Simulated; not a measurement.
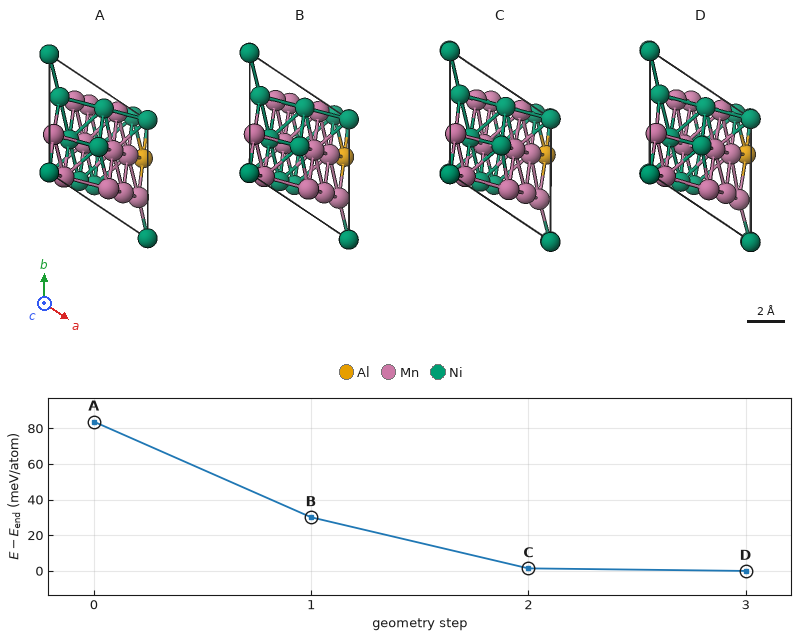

Frames of a relaxation of crystalline Mn₁₁AlNi₈ (a generated structure, set up in P1) (coarse preliminary run), marked on the history of the run. Style: ball-and-stick. Shown: the cell of the calculation, along the c axis.

Case: elements placed on the fcc lattice at random.

Theory: DFT r2SCAN, scalar-relativistic, plane waves, PAW. (plane-wave cutoff 500 eV; k-point mesh 3 × 3 × 2; occupations gaussian; smearing width 0.1 eV; mesh shifted by (0, 0, 0.5); collinear spin; cell and atoms relaxed; force threshold 0.04 eV/Å; at most 50 steps)

Q: What happens along the run?

A: The run was cut off at its time limit before the relaxation converged, so the last structure is only a point on the way. After 3 geometry steps the energy has fallen by 83.8 meV per atom. Largest force component: 1.6 eV/Å at the start, 0.14 eV/Å at the end. The pressure goes from 12.30 to −0.14 GPa. A Mn atom moves most relative to the cell: 0.19 Å roughly along [−2 −3 −1]. Largest moves by element: Mn 0.19 Å, Al 0.17 Å, Ni 0.10 Å. Cell: a 6.705 → 6.873 Å (+2.5 %), b 6.705 → 6.988 Å (+4.2 %), c 6.705 → 6.878 Å (+2.6 %), α 106.6° → 107.1°, β 106.6° → 105.6°, γ 115.4° → 115.7°. Volume +9.7 %. Among the contacts that change: Mn–Mn 2.554 → 2.928 Å, Al–Mn 2.563 → 2.909 Å, Mn–Mn 2.500 → 2.808 Å, Mn–Mn 2.495 → 2.781 Å. The space group stays P1 (No. 1). Cost: 20 min on 4 threads of Intel(R) Xeon(R) Processor @ 2.50GHz (Skylake/Cascade Lake) (shared host), peak memory 2.5 GiB. From step 0 to 1: Mn atoms move most (0.07 Å), volume +4.0 %, energy −53.7 meV per atom. From step 1 to 2: a Mn atom moves most (0.11 Å), volume +5.1 %, energy −28.7 meV per atom. From step 2 to 3: the Al atom moves most (0.03 Å), volume +0.4 %, energy −1.4 meV per atom.

```tsv
step	E − E(0), meV/atom	largest force component, eV/Å	pressure, GPa	volume, Å³/atom
0	0.00	1.6357	12.30	11.510
1	-53.65	0.8367	6.49	11.968
2	-82.34	0.2660	0.18	12.581
3	-83.78	0.1423	-0.14	12.627
```

Limits of the set-up: the k-point mesh is coarse for a cell with partly filled bands.
